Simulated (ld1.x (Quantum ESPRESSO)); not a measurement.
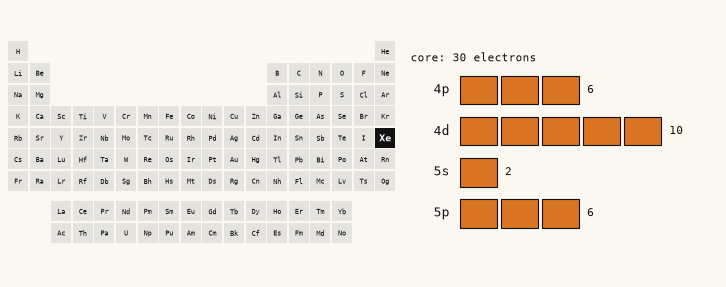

Left, the place of xenon in the periodic table; right, the valence shells of the reference configuration: a box for each of the 2l + 1 orbitals, shaded by the share of the shell that is filled, with the electron count at the right.

**Run report: Xe, pseudopotential generation**

Xenon (Xe, Z = 54), core [Ar] 3d10 4s2, reference valence 4p6 4d10 5s2 5p6, valence charge 24. Level asked for: TM potential, LDA (PZ), fully relativistic, made with ld1.x (Quantum ESPRESSO) 7.5.

Input file:
```
 &input
   title='Xe', zed=54., rel=2, dft='PZ', iswitch=3,
   config='[Kr] 4d10 5s2 5p6', rel_dist='average',
   nld=5, rlderiv=1.40, eminld=-12.0, emaxld=5.0, deld=0.04
 /
 &inputp
   pseudotype=2, tm=.true., lloc=-2, rcloc=0.95,
   nlcc=.false.,
   file_pseudopw='Xe.UPF', file_wfcaegen='ae.wfc', file_wfcncgen='nc.wfc', file_beta='beta', file_chi='chi'
 /
3
5S  1  0   2.00   0.00  1.25  1.25  0.0
4P  2  1   6.00   0.00  1.30  1.30  0.0
4D  3  2  10.00   0.00  0.80  0.80  0.0
 &test
   configts(1)='4p6 4d10 5s2 5p6'
 /
```

Hardware: 1 CPU thread, shared host.

Launched with:
```bash
ld1.x < Xe.in > Xe.out
```

The program's output:
```
     Program LD1 v.7.5
     --------------------------- All-electron run ----------------------------

     Xe
     dirac relativistic calculation

     atomic number is 54.00
     dft =PZ   lsd =0 sic =0 latt =0  beta=0.20 tr2=1.0E-14
     Exchange-correlation= PZ
                           (   1   1   0   0   0   0   0)
     mesh =1249 r(mesh) = 100.58629 a.u. xmin = -7.00 dx = 0.01250
     1 Ry =  13.60569312 eV, c = 137.03599908

     n l j   nl                  e(Ry)          e(Ha)          e(eV)
     Spin orbit split results
     1 0 0.5 1S 1( 2.00)     -2521.7140     -1260.8570    -34309.6668
     2 0 0.5 2S 1( 2.00)      -392.3939      -196.1970     -5338.7911
     2 1 0.5 2P 1( 2.00)      -368.8337      -184.4169     -5018.2382
     2 1 1.5 2P 1( 4.00)      -345.0056      -172.5028     -4694.0398
     3 0 0.5 3S 1( 2.00)       -80.2282       -40.1141     -1091.5603
     3 1 0.5 3P 1( 2.00)       -70.4187       -35.2094      -958.0955
     3 1 1.5 3P 1( 4.00)       -65.8949       -32.9475      -896.5464
     4 0 0.5 4S 1( 2.00)       -14.4626        -7.2313      -196.7740
     4 1 0.5 4P 1( 2.00)       -10.9879        -5.4940      -149.4986
     4 1 1.5 4P 1( 4.00)       -10.0775        -5.0387      -137.1108
     3 2 1.5 3D 1( 4.00)       -48.5697       -24.2849      -660.8245
     3 2 2.5 3D 1( 6.00)       -47.6126       -23.8063      -647.8018
     4 2 1.5 4D 1( 4.00)        -4.4512        -2.2256       -60.5622
     4 2 2.5 4D 1( 6.00)        -4.3045        -2.1523       -58.5660
     5 0 0.5 5S 1( 2.00)        -1.4669        -0.7334       -19.9576
     5 1 0.5 5P 1( 2.00)        -0.6811        -0.3406        -9.2668
     5 1 1.5 5P 1( 4.00)        -0.5879        -0.2940        -7.9989
     Averaged results
     1 0     1S 1( 2.00)     -2521.7140     -1260.8570    -34309.6668
     2 0     2S 1( 2.00)      -392.3939      -196.1970     -5338.7911
     2 1     2P 1( 6.00)      -352.9483      -176.4741     -4802.1059
     3 0     3S 1( 2.00)       -80.2282       -40.1141     -1091.5603
     3 1     3P 1( 6.00)       -67.4029       -33.7014      -917.0627
     4 0     4S 1( 2.00)       -14.4626        -7.2313      -196.7740
     4 1     4P 1( 6.00)       -10.3810        -5.1905      -141.2401
     3 2     3D 1(10.00)       -47.9954       -23.9977      -653.0109
     4 2     4D 1(10.00)        -4.3632        -2.1816       -59.3645
     5 0     5S 1( 2.00)        -1.4669        -0.7334       -19.9576
     5 1     5P 1( 6.00)        -0.6190        -0.3095        -8.4215

     final scf error:  2.8E-15 reached in  32 iterations

     Etot =  -14888.653566 Ry,   -7444.326783 Ha, -202570.451436 eV

     Ekin =   15814.414721 Ry,    7907.207360 Ha,  215166.073611 eV
     Encl =  -36215.399844 Ry,  -18107.699922 Ha, -492735.616600 eV
     Eh   =    5874.732263 Ry,    2937.366131 Ha,   79929.804348 eV
     Exc  =    -362.400706 Ry,    -181.200353 Ha,   -4930.712795 eV

     normalization and overlap integrals

     s(1S/1S) =  1.000000  <r> =   0.0267  <r2> =    0.0010  r(max) =   0.0172
     s(2S/2S) =  1.000000  <r> =   0.1143  <r2> =    0.0155  r(max) =   0.0976
     s(2P/2P) =  1.000000  <r> =   0.0962  <r2> =    0.0114  r(max) =   0.0751
     s(2P/2P) =  1.000000  <r> =   0.1020  <r2> =    0.0127  r(max) =   0.0789
     s(3S/3S) =  1.000000  <r> =   0.3065  <r2> =    0.1075  r(max) =   0.2790
     s(3P/3P) =  1.000000  <r> =   0.2965  <r2> =    0.1022  r(max) =   0.2654
     s(3P/3P) =  1.000000  <r> =   0.3082  <r2> =    0.1102  r(max) =   0.2756
     s(4S/4S) =  1.000000  <r> =   0.7170  <r2> =    0.5810  r(max) =   0.6610
     s(4P/4P) =  1.000000  <r> =   0.7460  <r2> =    0.6344  r(max) =   0.6777
     s(4P/4P) =  1.000000  <r> =   0.7743  <r2> =    0.6834  r(max) =   0.7036
     s(3D/3D) =  1.000000  <r> =   0.2789  <r2> =    0.0921  r(max) =   0.2228
     s(3D/3D) =  1.000000  <r> =   0.2826  <r2> =    0.0944  r(max) =   0.2284
     s(4D/4D) =  1.000000  <r> =   0.8715  <r2> =    0.8877  r(max) =   0.7397
     s(4D/4D) =  1.000000  <r> =   0.8826  <r2> =    0.9105  r(max) =   0.7490
     s(5S/5S) =  1.000000  <r> =   1.8559  <r2> =    3.9054  r(max) =   1.6258
     s(5P/5P) =  1.000000  <r> =   2.2283  <r2> =    5.7314  r(max) =   1.8423
     s(5P/5P) =  1.000000  <r> =   2.3513  <r2> =    6.3941  r(max) =   1.9368

     ------------------------ End of All-electron run ------------------------

     --------------------- Generating NC pseudopotential ---------------------

      Generating local potential from pseudized AE potential:
      Matching radius rcloc =   0.9500
      Enforcing V''(0)=0 (lloc=-2)

      Local pseudo, rcloc= 0.962 Estimated cut-off energy=    33.83 Ry

     Fully relativistic calculation: |psi|^2

     Wfc 5S LC norm =  0.99986616 SC norm =  0.00012427 missing  0.00000957

     Wfc 4P LC norm =  0.99932125 SC norm =  0.00067837 missing  0.00000038

     Wfc 4P LC norm =  0.99936125 SC norm =  0.00063730 missing  0.00000145

     Wfc 4D LC norm =  0.99950468 SC norm =  0.00049498 missing  0.00000035

     Wfc 4D LC norm =  0.99951518 SC norm =  0.00047904 missing  0.00000579

      Wfc   5S  rcut= 1.235  Using Troullier-Martins method

      Wfc   4P  rcut= 1.298  Using Troullier-Martins method

      Wfc   4P  rcut= 1.298  Using Troullier-Martins method

      Wfc   4D  rcut= 0.807  Using Troullier-Martins method

      Wfc   4D  rcut= 0.807  Using Troullier-Martins method

     ------------------- End of pseudopotential generation -------------------

     --------------------------- All-electron run ----------------------------

     Xe
     dirac relativistic calculation

     atomic number is 54.00
     dft =PZ   lsd =0 sic =0 latt =0  beta=0.20 tr2=1.0E-14
     Exchange-correlation= PZ
                           (   1   1   0   0   0   0   0)
     mesh =1249 r(mesh) = 100.58629 a.u. xmin = -7.00 dx = 0.01250
     1 Ry =  13.60569312 eV, c = 137.03599908

     n l j   nl                  e(Ry)          e(Ha)          e(eV)
     Spin orbit split results
     1 0 0.5 1S 1( 2.00)     -2521.7140     -1260.8570    -34309.6668
     2 0 0.5 2S 1( 2.00)      -392.3939      -196.1970     -5338.7911
     2 1 0.5 2P 1( 2.00)      -368.8337      -184.4169     -5018.2382
     2 1 1.5 2P 1( 4.00)      -345.0056      -172.5028     -4694.0398
     3 0 0.5 3S 1( 2.00)       -80.2282       -40.1141     -1091.5603
     3 1 0.5 3P 1( 2.00)       -70.4187       -35.2094      -958.0955
     3 1 1.5 3P 1( 4.00)       -65.8949       -32.9475      -896.5464
     4 0 0.5 4S 1( 2.00)       -14.4626        -7.2313      -196.7740
     4 1 0.5 4P 1( 2.00)       -10.9879        -5.4940      -149.4986
     4 1 1.5 4P 1( 4.00)       -10.0775        -5.0387      -137.1108
     3 2 1.5 3D 1( 4.00)       -48.5697       -24.2849      -660.8245
     3 2 2.5 3D 1( 6.00)       -47.6126       -23.8063      -647.8018
     4 2 1.5 4D 1( 4.00)        -4.4512        -2.2256       -60.5622
     4 2 2.5 4D 1( 6.00)        -4.3045        -2.1523       -58.5660
     5 0 0.5 5S 1( 2.00)        -1.4669        -0.7334       -19.9576
     5 1 0.5 5P 1( 2.00)        -0.6811        -0.3406        -9.2668
     5 1 1.5 5P 1( 4.00)        -0.5879        -0.2940        -7.9989
     Averaged results
     1 0     1S 1( 2.00)     -2521.7140     -1260.8570    -34309.6668
     2 0     2S 1( 2.00)      -392.3939      -196.1970     -5338.7911
     2 1     2P 1( 6.00)      -352.9483      -176.4741     -4802.1059
     3 0     3S 1( 2.00)       -80.2282       -40.1141     -1091.5603
     3 1     3P 1( 6.00)       -67.4029       -33.7014      -917.0627
     4 0     4S 1( 2.00)       -14.4626        -7.2313      -196.7740
     4 1     4P 1( 6.00)       -10.3810        -5.1905      -141.2401
     3 2     3D 1(10.00)       -47.9954       -23.9977      -653.0109
     4 2     4D 1(10.00)        -4.3632        -2.1816       -59.3645
     5 0     5S 1( 2.00)        -1.4669        -0.7334       -19.9576
     5 1     5P 1( 6.00)        -0.6190        -0.3095        -8.4215

     final scf error:  2.8E-15 reached in  32 iterations

     Etot =  -14888.653566 Ry,   -7444.326783 Ha, -202570.451436 eV

     Ekin =   15814.414721 Ry,    7907.207360 Ha,  215166.073611 eV
     Encl =  -36215.399844 Ry,  -18107.699922 Ha, -492735.616600 eV
     Eh   =    5874.732263 Ry,    2937.366131 Ha,   79929.804348 eV
     Exc  =    -362.400706 Ry,    -181.200353 Ha,   -4930.712795 eV

     normalization and overlap integrals

     s(1S/1S) =  1.000000  <r> =   0.0267  <r2> =    0.0010  r(max) =   0.0172
     s(2S/2S) =  1.000000  <r> =   0.1143  <r2> =    0.0155  r(max) =   0.0976
     s(2P/2P) =  1.000000  <r> =   0.0962  <r2> =    0.0114  r(max) =   0.0751
     s(2P/2P) =  1.000000  <r> =   0.1020  <r2> =    0.0127  r(max) =   0.0789
     s(3S/3S) =  1.000000  <r> =   0.3065  <r2> =    0.1075  r(max) =   0.2790
     s(3P/3P) =  1.000000  <r> =   0.2965  <r2> =    0.1022  r(max) =   0.2654
     s(3P/3P) =  1.000000  <r> =   0.3082  <r2> =    0.1102  r(max) =   0.2756
     s(4S/4S) =  1.000000  <r> =   0.7170  <r2> =    0.5810  r(max) =   0.6610
     s(4P/4P) =  1.000000  <r> =   0.7460  <r2> =    0.6344  r(max) =   0.6777
     s(4P/4P) =  1.000000  <r> =   0.7743  <r2> =    0.6834  r(max) =   0.7036
     s(3D/3D) =  1.000000  <r> =   0.2789  <r2> =    0.0921  r(max) =   0.2228
     s(3D/3D) =  1.000000  <r> =   0.2826  <r2> =    0.0944  r(max) =   0.2284
     s(4D/4D) =  1.000000  <r> =   0.8715  <r2> =    0.8877  r(max) =   0.7397
     s(4D/4D) =  1.000000  <r> =   0.8826  <r2> =    0.9105  r(max) =   0.7490
     s(5S/5S) =  1.000000  <r> =   1.8559  <r2> =    3.9054  r(max) =   1.6258
     s(5P/5P) =  1.000000  <r> =   2.2283  <r2> =    5.7314  r(max) =   1.8423
     s(5P/5P) =  1.000000  <r> =   2.3513  <r2> =    6.3941  r(max) =   1.9368

     ------------------------ End of All-electron run ------------------------

     Computing logarithmic derivative in   1.40816

       Warning: n=2, l=1 expected 0 nodes, found 1
       Setting wfc to zero for this iteration
       (This warning will only be printed once per wavefunction)

       Warning: n=3, l=1 expected 1 nodes, found 2
       Setting wfc to zero for this iteration
       (This warning will only be printed once per wavefunction)

       Warning: n=1, l=0 expected 0 nodes, found 1
       Setting wfc to zero for this iteration
       (This warning will only be printed once per wavefunction)

       Warning: n=3, l=2 expected 0 nodes, found 1
       Setting wfc to zero for this iteration
       (This warning will only be printed once per wavefunction)

 %%%%%%%%%%%%%%%%%%%%%%%%%%%%%%%%%%%%%%%%%%%%%%%%%%%%%%%%%%%%%%%%%%%%%%%%%%%%%%
     Error in routine run_pseudo (1):
     Errors in PS-KS equation
 %%%%%%%%%%%%%%%%%%%%%%%%%%%%%%%%%%%%%%%%%%%%%%%%%%%%%%%%%%%%%%%%%%%%%%%%%%%%%%

     stopping ...
```

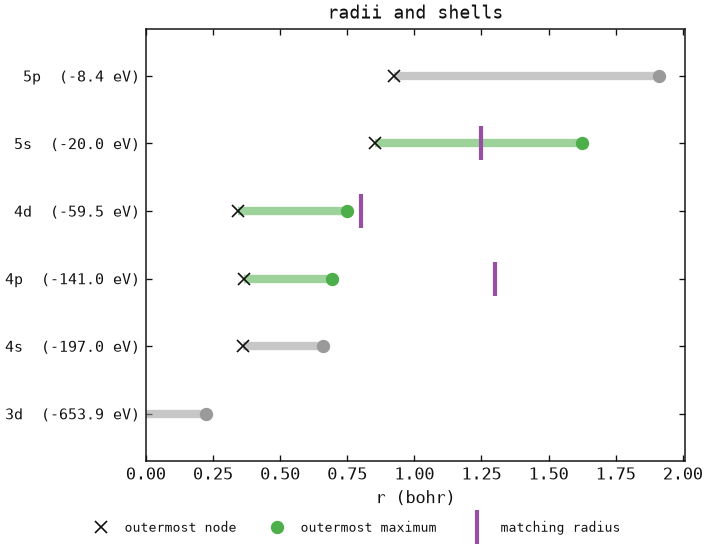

Outer shells of the all-electron reference atom: each bar runs from the outermost node (or the nucleus) to the outermost maximum of u(r); the tick is the radius chosen for the pseudo-wave. Shells without a tick have no pseudo-wave of their own. Levels, nodes and maxima are from ld1.x, scalar-relativistic.

- Radii against the shells: 4p: 1.30 bohr, outside the maximum; 4d: 0.80 bohr, outside the maximum; 5s: 1.25 bohr, between node and maximum.

Outcome:

| quantity | value |
| --- | --- |
| outcome | ended with an error |
| wall time | 0.99 s |

What went wrong:

The generator stopped with the message “run_pseudo: Errors in PS-KS equation”. In words: the pseudo-atom solver did not find the valence states with the expected number of nodes, which is the usual sign of a ghost state.
